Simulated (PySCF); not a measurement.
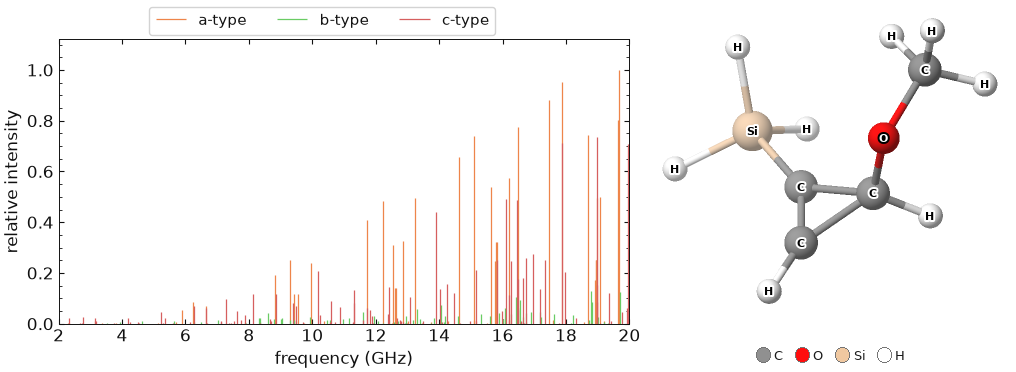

C₄H₈OSi, SMILES CO[C@H]1C=C1[SiH3]. Simulated rotational absorption lines between 2 and 20 GHz at 3 K: rigid rotor with the equilibrium constants and dipole of one optimised conformer (PBE0-D3(BJ)/def2-SVP, PySCF 2.14.0), commonest isotopes; no centrifugal distortion, hyperfine structure, internal rotation or nuclear-spin weights; lines within 1 MHz of each other are summed. Lines of different type are drawn apart.

Question: What are the rotational constants, and what kind of rotor is it?

Answer: Rotational constants A, B, C = 4.895, 1.761, 1.378 GHz; Ray's κ = −0.78, an asymmetric top on the prolate side.

Question: Assign the strongest lines, as J(Ka,Kc).

Answer:
| GHz | upper | lower | type | relative intensity |
| --- | --- | --- | --- | --- |
| 19.67 | 6(1,5) | 5(1,4) | a | 1.00 |
| 17.88 | 6(0,6) | 5(0,5) | a | 0.95 |
| 17.47 | 6(1,6) | 5(1,5) | a | 0.88 |
| 19.64 | 6(2,4) | 5(2,3) | a | 0.80 |

Known limits of this run: coarse grid, loose stop and no frequency check, small forces are noise and the end may be a saddle.

The PBE0-D3(BJ)/def2-SVP geometry optimisation behind this (14 atoms in its input) needed 84 s of wall time on one thread of Arm Neoverse V1, with a peak memory of 0.5 GiB. The host was shared with other jobs, which can slow a run.
